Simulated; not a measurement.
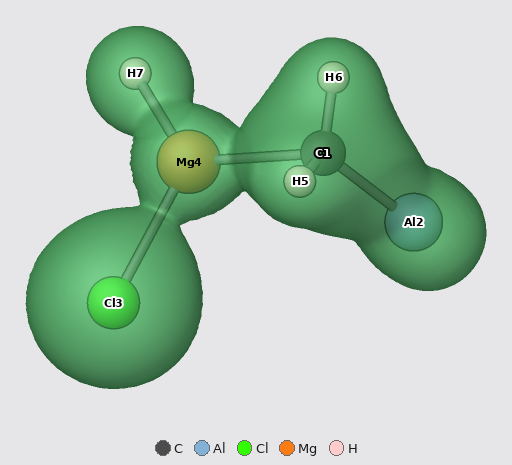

CH3AlClMg (SMILES [Al][CH2][MgH-][Cl]) (charge −1). Isosurface of the electron density at 0.2 e/Å³ (green), seen at a tilt.

Geometry: PBE0-D3(BJ)/def2-SVPD.

These are results of an electronic-structure code, isolated molecule in a Gaussian basis; Kohn-Sham density functional theory, functional PBE0, not measurements.

```xyz
7

C     2.5911    0.6168    0.8681
Al    4.3048    1.0349    0.1551
Cl    2.3269   -3.0174   -0.1398
Mg    1.5416   -0.8167   -0.4360
H     2.5687   -0.0064    1.7864
H     1.8516    1.4380    0.9550
H     0.1846   -0.4573   -1.5059
```

> What does this surface tell about the bonding?

At this value the surface is in one piece. It bridges the sampled C–Al (1.90 Å), C–Mg (2.20 Å), Mg–Cl (2.36 Å) and C–H (1.11 Å) contacts, where the density stays above the isovalue. On the grid the lowest density along these lines, outside the cores, is 0.66 e/Å³ (C–Al, 1.90 Å), 0.31 e/Å³ (C–Mg, 2.20 Å), 0.28 e/Å³ (Mg–Cl, 2.36 Å) and 1.7 e/Å³ (C–H, 1.11 Å).

Time and hardware: the run behind this (7 atoms in its input) took 4.5 s of wall time on 2 threads of Arm Neoverse V2. Command: `dft run input.yaml --threads 2 --pin off --max-ram 4350MiB --events-out events.jsonl --progress --plain --runs-dir runs`. The host was shared, so the time is rough. The program was a development build.
